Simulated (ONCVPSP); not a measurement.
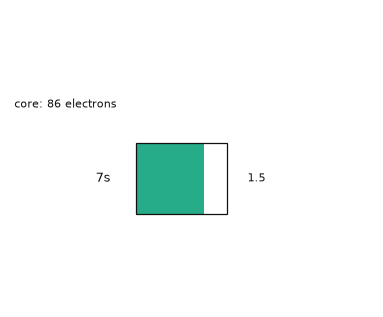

Fig. 1: The valence shells of the reference configuration: a box for each of the 2l + 1 orbitals, shaded by the share of the shell that is filled, with the electron count at the right.

# Pseudopotential generation, with input and output: Ra

- system: radium (Ra, Z = 88), core [Rn], reference valence 7s1.5 (an ion of charge +0.5), valence charge 2.
- method: ONCV potential, PBEsol, scalar-relativistic, made with ONCVPSP 4.0.1

### The input
```
# ATOM AND REFERENCE CONFIGURATION
# atsym  z   nc   nv     iexc    psfile
  Ra 88.00   15    1  -116133      upf
#
#   n    l    f
    1    0    2.00
    2    0    2.00
    2    1    6.00
    3    0    2.00
    3    1    6.00
    3    2   10.00
    4    0    2.00
    4    1    6.00
    4    2   10.00
    4    3   14.00
    5    0    2.00
    5    1    6.00
    5    2   10.00
    6    0    2.00
    6    1    6.00
    7    0    1.50
#
# PSEUDOPOTENTIAL AND OPTIMIZATION
# lmax
    2
#
#   l,   rc,      ep,       ncon, nbas, qcut
    0    4.00    0.00    3    8    1.40
    1    3.20    0.27    3    8    3.00
    2    3.05    0.24    4    9    3.00
#
# LOCAL POTENTIAL
# lloc, lpopt,  rc(5),   dvloc0
    4    5    2.85    0.00
#
# VANDERBILT-KLEINMAN-BYLANDER PROJECTORs
# l, nproj, debl
    0    1    2.20
    1    2    1.60
    2    2    1.30
#
# MODEL CORE CHARGE
# icmod, fcfact, rcfact
    3    2.50    1.55
#
# LOG DERIVATIVE ANALYSIS
# epsh1, epsh2, depsh
   -2.00    5.00    0.02
#
# OUTPUT GRID
# rlmax, drl
    6.00    0.01
#
# TEST CONFIGURATIONS
# ncnf
    4
# nvcnf
#   n    l    f
    1
    7    0    2.00
#
    1
    7    0    1.00
#
    2
    7    0    1.00
    7    1    1.00
#
    2
    7    0    0.00
    6    2    1.00
#
```

Hardware: 1 CPU thread, shared host.

Launched with:
```bash
oncvpsp.x < Ra.dat > Ra.out
```

### Output (extracts)
```
ONCVPSP  (Optimized Norm-Conservinng Vanderbilt PSeudopotential)
scalar-relativistic version 4.0.1

#   n    l    f        energy (Ha)
    1    0    2.00    -3.8297392E+03
    2    0    2.00    -7.0390777E+02
    2    1    6.00    -5.9289470E+02
    3    0    2.00    -1.7467611E+02
    3    1    6.00    -1.4350690E+02
    3    2   10.00    -1.1466793E+02
    4    0    2.00    -4.2916701E+01
    4    1    6.00    -3.2722838E+01
    4    2   10.00    -2.1860082E+01
    4    3   14.00    -1.0116376E+01
    5    0    2.00    -9.0101257E+00
    5    1    6.00    -5.9643782E+00
    5    2   10.00    -2.6428766E+00
    6    0    2.00    -1.3872937E+00
    6    1    6.00    -7.0926930E-01
    7    0    1.50    -2.0042226E-01

Reference configufation results
  iterations    24
  all-electron total energy (Ha)   -2.49679246D+04

Begin loop to  construct optimized pseudo wave functions
and semi-local pseudopoentials for all angular momenta

Calculating optimized projector #   1

 for l=   0

    Fraction of norm inside rc  0.403845
    Optimizing pswf for qcut=   1.40 a_B^-1,  ecut=   0.98 Ha
    Residual kinetic energy error=  1.92D-03 Ha

    Energy error per electron        Cutoff
         Ha          eV             Ha
         0.01000     0.27211        0.57
         0.00100     0.02721        1.37
         0.00010     0.00272       10.53
         0.00001     0.00027       17.56

   Wellstate for l =  1  n =  8
     eigenvalue =   0.2700
     asymptotic potential =   0.7700
     half-point radius =  9.0382

   Wellstate for l =  1  n =  9
     eigenvalue =   1.8700
     asymptotic potential =   2.3700
     half-point radius =  5.4452

Calculating optimized projector #   1

 for l=   1

    Fraction of norm inside rc  0.109569
    Optimizing pswf for qcut=   3.00 a_B^-1,  ecut=   4.51 Ha
    Residual kinetic energy error=  2.51D-05 Ha
 ERROR pspot:  first pseudo wave function has node,          program will stop
 ERROR pspot: try changing psp parameters for this l
```

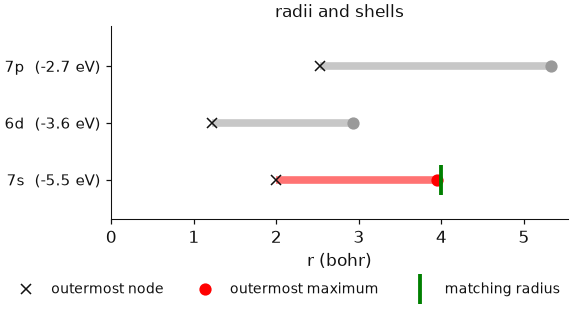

Fig. 2: Outer shells of the all-electron reference atom: each bar runs from the outermost node (or the nucleus) to the outermost maximum of u(r); the tick is the radius chosen for the pseudo-wave. Shells without a tick have no pseudo-wave of their own. Levels, nodes and maxima are from ld1.x, scalar-relativistic.

- Radii against the shells: 7s: 4.00 bohr, outside the maximum.

### Outcome

| quantity | value |
| --- | --- |
| outcome | ended with an error |
| wall time | 0.74 s |

### Diagnosis

The generator stopped with the message “ERROR pspot: first pseudo wave function has node, program will stop”. In words: the optimised pseudo-wave of the first projector has a node, so the radial equation cannot be inverted for a potential. It was at work on the p channel when it stopped.
